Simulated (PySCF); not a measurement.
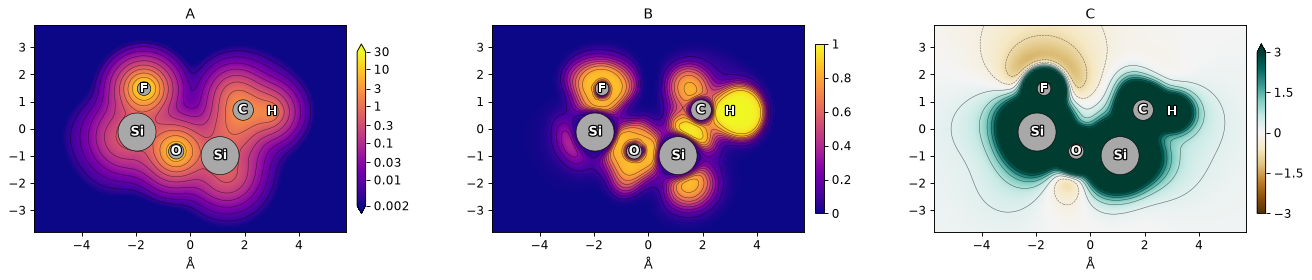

C$_{2}$H$_{9}$FOSi$_{2}$: 3 fields on the plane of atoms O3, Si4 and F6, with unlabelled colour scales. Grey discs cover the atomic cores.

Geometry: GFN2-xTB.

All numbers below come from PBE0/pcSseg-1, SCF density, gas phase, non-relativistic (PySCF 2.14.0).

**Match the panels to the quantities (electron density, electron localisation function and electrostatic potential).**

Panel A: electron density. Panel B: electron localisation function. Panel C: electrostatic potential (strongly positive close to the atoms, with negative regions outside electron-rich atoms). From the grid: Si–O (1.61 Å): the density is about 1.2 e/Å³ at the midpoint; the ELF peaks at about 0.85 between the atoms: a polar covalent bond. Si–F (1.61 Å): ρ at the midpoint is about 1.1 e/Å³; the ELF peaks at about 0.85 in the valence shell of F, 0.5 Å from its nucleus, and is about 0.50 at the midpoint.

Time and hardware: the PBE0/pcSseg-1 NMR shielding run behind this (15 atoms in its input) took 28 s of wall time on one thread of Arm Neoverse V2, with a peak memory of 0.73 GiB. The host was shared, so the time is rough.
